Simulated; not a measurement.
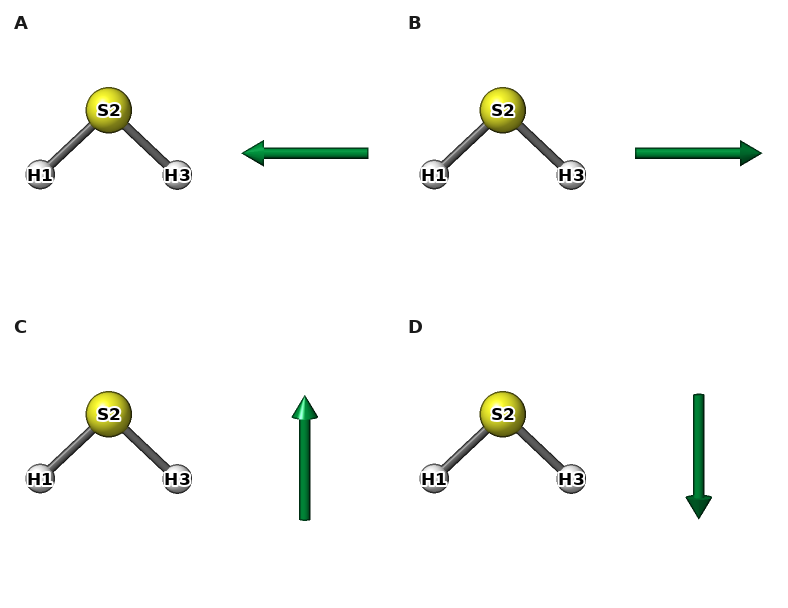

The same molecule four times, each with an arrow. Computed geometry: PBE0-D4/def2-TZVP optimisation. Method: RKS PBE0-D4/def2-TZVP.

Question: Which arrow points along the dipole moment, from the negative to the positive end?

Answer: D. The dipole moment is 1.16 D; it points from the side of S2 to the side of H1, H3 (the outermost atoms at the two ends).

Time and hardware: the PBE0-D4/def2-TZVP vibrational analysis behind this (3 atoms in its input) needed 0.7 s of wall time on 4 threads of Arm Neoverse V2. The host was shared with other jobs. The program was a development build.
